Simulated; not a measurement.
C$_{4}$H$_{7}$NO: several calculations on one system

## 1. Relaxation

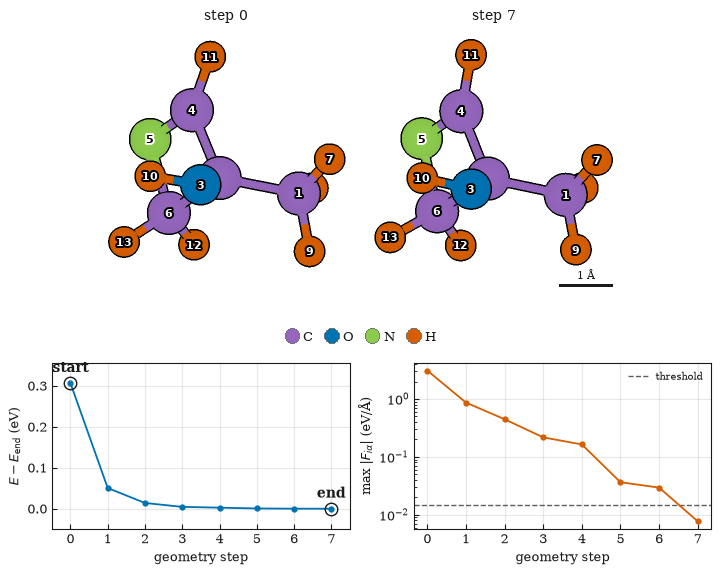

First and last geometry of a relaxation of C₄H₇NO, with the history of the run. The picture is a ball-and-stick view, seen at a tilt.

The run was meant to prepare an end point of a later path (torsion) calculation, from a guessed geometry; whether the relaxed structure still is that end point isn't judged here.

All numbers below come from an electronic-structure code, RKS BHLYP/cc-pVDZ.

Input file:
```yaml
crystal:
  periodic: [false, false, false]
  atoms:
    - { symbol: C, position_ang: [-0.4353, -1.0969, 0.9621] }
    - { symbol: C, position_ang: [0.2782, -0.1, 0.0534] }
    - { symbol: O, position_ang: [1.6608, -0.1417, 0.373] }
    - { symbol: C, position_ang: [0.0559, -0.1998, -1.4299] }
    - { symbol: "N", position_ang: [-0.4769, 0.9687, -1.5766] }
    - { symbol: C, position_ang: [-0.3417, 1.3094, -0.126] }
    - { symbol: H, position_ang: [-0.0771, -2.0717, 0.8497] }
    - { symbol: H, position_ang: [-1.5134, -1.0506, 0.701] }
    - { symbol: H, position_ang: [-0.3803, -0.7445, 2.0437] }
    - { symbol: H, position_ang: [2.1117, 0.5074, -0.1862] }
    - { symbol: H, position_ang: [0.1465, -1.0586, -2.0764] }
    - { symbol: H, position_ang: [-1.2839, 1.4747, 0.3852] }
    - { symbol: H, position_ang: [0.276, 2.1687, 0.0421] }
basis:
  gaussian: { orbitals: cc-pVDZ }
hamiltonian:
  xc: { name: BHLYP }
relax:
  f_tol: 0.015
  max_steps: 40
output:
  orbitals: {}
```

Run as
```bash
dft run input.yaml --threads 2 --pin off --max-ram 3072MiB --backend cpu --events-out ev --progress --plain --runs-dir out
```

Question: Read the history and describe the run.

Answer: It converged. The largest move after the best rigid fit is that of H11, 0.15 Å. Largest moves by element: H 0.15 Å, N 0.10 Å, O 0.09 Å, C 0.06 Å. Among the contacts that change: C1–H7 1.045 → 1.093 Å, C1–H9 1.139 → 1.093 Å, C6–H13 1.072 → 1.094 Å, C2–O3 1.420 → 1.398 Å. Among the angles between lasting bonds that change: N5–C4–H11 133.3° → 126.4°, O3–C2–C4 111.4° → 117.6°, C2–C4–H11 129.2° → 134.4°. Over 7 geometry steps the energy falls by 0.307 eV. The largest force component goes from 3.1 to 0.0077 eV/Å.

## 2. Relaxation

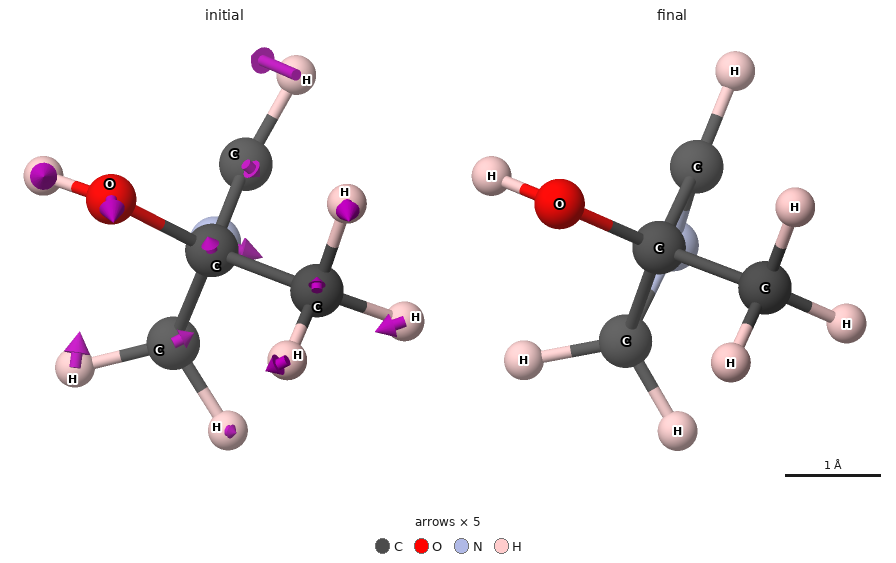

The structure of C4H7NO before (left) and after (right) a relaxation, at one scale. The purple arrows give the displacements, magnified 5 times.

The picture is a ball-and-stick view, seen from a free direction.

The run was meant to prepare an end point of a later path (torsion) calculation, from a guessed geometry; whether the relaxed structure still is that end point isn't judged here.

Computed with RKS BHLYP/cc-pVDZ.

Input
```yaml
crystal:
  periodic: [false, false, false]
  atoms:
    - { symbol: C, position_ang: [-0.4353, -1.0969, 0.9621] }
    - { symbol: C, position_ang: [0.2782, -0.1, 0.0534] }
    - { symbol: O, position_ang: [0.04702, -0.50129, -1.28861] }
    - { symbol: C, position_ang: [-0.00044, 1.36497, 0.24251] }
    - { symbol: "N", position_ang: [1.20749, 1.70442, 0.55309] }
    - { symbol: C, position_ang: [1.73089, 0.31054, 0.40556] }
    - { symbol: H, position_ang: [-0.0771, -2.0717, 0.8497] }
    - { symbol: H, position_ang: [-1.5134, -1.0506, 0.701] }
    - { symbol: H, position_ang: [-0.3803, -0.7445, 2.0437] }
    - { symbol: H, position_ang: [0.51876, 0.1165, -1.8658] }
    - { symbol: H, position_ang: [-0.94816, 1.87842, 0.28618] }
    - { symbol: H, position_ang: [2.12972, -0.11739, 1.31891] }
    - { symbol: H, position_ang: [2.48636, 0.2293, -0.35] }
basis:
  gaussian: { orbitals: cc-pVDZ }
hamiltonian:
  xc: { name: BHLYP }
relax:
  f_tol: 0.015
  max_steps: 40
```

Launched with:
```bash
dft run input.yaml --threads 2 --pin off --max-ram 3072MiB --backend cpu --events-out ev --progress --plain --runs-dir out
```

> Summarise the run.

H11 moves most after the best rigid fit: 0.19 Å. Largest moves by element: H 0.19 Å, N 0.11 Å, O 0.07 Å, C 0.05 Å. Among the contacts that change: C1–H7 1.045 → 1.093 Å, C1–H9 1.139 → 1.092 Å, C6–H13 1.072 → 1.094 Å, C2–O3 1.420 → 1.398 Å. Among the angles between lasting bonds that change: N5–C4–H11 133.3° → 126.4°, O3–C2–C4 111.4° → 117.6°, C2–C4–H11 129.2° → 134.3°. The energy falls by 29.1 kJ/mol in 7 geometry steps. The largest force component goes from 3.1 to 0.007 eV/Å. Cost: 23 s on 2 threads of AMD EPYC 9B14 (Zen 4), on a shared host, peak memory 0.3 GiB.

## 3. Path

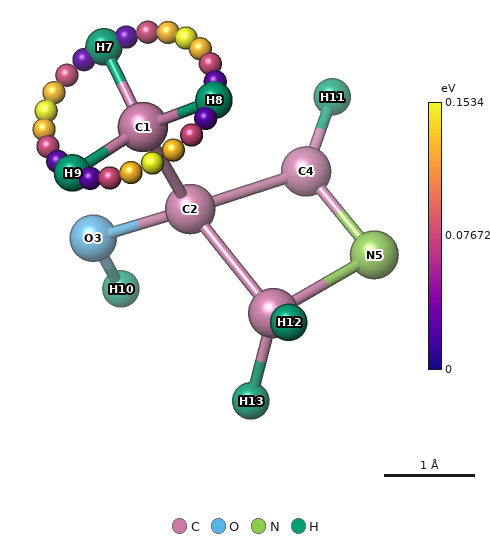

A search for the minimum-energy path of C₄H₇NO by the nudged elastic band. Images are numbered from 0 (start) to 8 (end). The start is drawn whole; smaller spheres mark the moving atoms (H) in the later images, joined by lines and coloured by the energy of the image relative to the start. Style: ball-and-stick. Shown from a free direction.

Theory: RKS BHLYP/cc-pVDZ. Set-up: 7 movable images; climbing image; force threshold 0.05 eV/Å; iteration limit 60; starting path by image-dependent pair potential.

### Describe the path and its energy.

The motion is a rotation about the C–C bond by about 120°. No bond forms or breaks between the ends. Among the angles between lasting bonds that change up to the highest image: C–C–H 109.5° → 111.8°. The two ends have the same energy, and the highest point, image 4, lies 0.153 eV above the start. The band converged in 5 iterations, with a climbing image at the top.
